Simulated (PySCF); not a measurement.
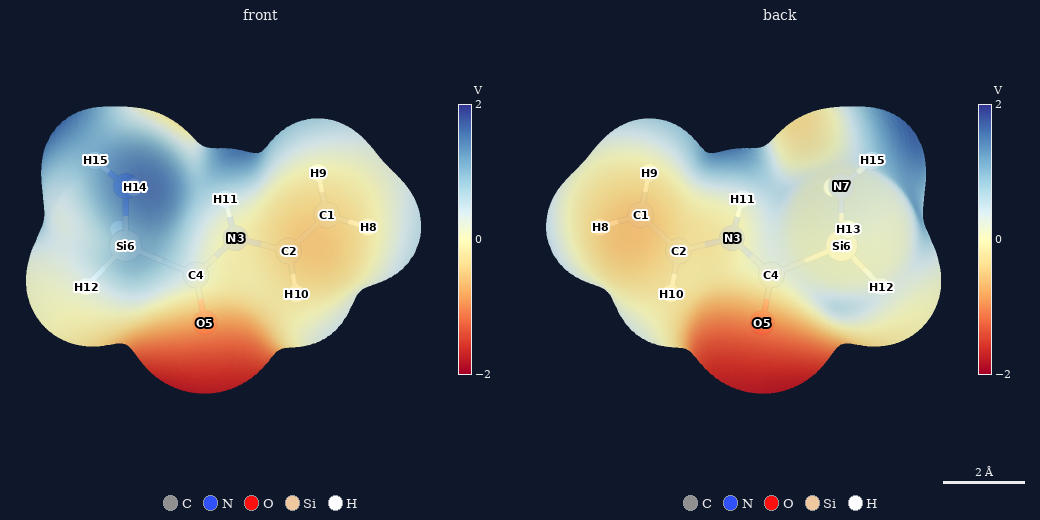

*C3H8N2OSi (SMILES C=CNC(=O)[SiH2]N). The molecular electrostatic potential painted on the density surface at 0.001 e/bohr³, seen from the front and from behind; the colour scale runs from red (negative) to blue (positive).*

Geometry: GFN2-xTB.

Computed with PySCF, wB97X-D/def2-SVPD, SCF density, gas phase.

```xyz
15

C    -2.8207    0.9495    0.0086
C    -1.9966   -0.0316   -0.3273
N    -0.6527   -0.0584    0.0001
C     0.2064   -1.0664   -0.3360
O    -0.1605   -2.0454   -0.9598
Si    2.0120   -0.8541    0.2683
N     2.2168    0.8609    0.3833
H    -3.8561    0.9260   -0.2730
H    -2.4868    1.8042    0.5730
H    -2.3101   -0.8973   -0.8924
H    -0.2837    0.7185    0.5303
H     2.8871   -1.5876   -0.6472
H     2.1454   -1.3361    1.6426
H     2.0511    1.4241   -0.4382
H     3.0441    1.2015    0.8484
```

Describe the electrostatic potential map.

Answer. The most negative region (about −1.8 V) lies over O5, the most positive (about +1.7 V) over H14 and H15. O5 is a likely acceptor of a hydrogen bond.

Run time: the TDDFT wB97X-D/def2-SVPD run behind this (15 atoms in its input) took 1.8 min on one thread of Intel Xeon at 2.5 GHz, with a peak memory of 0.88 GiB. The host was shared with other jobs, which can slow a run.
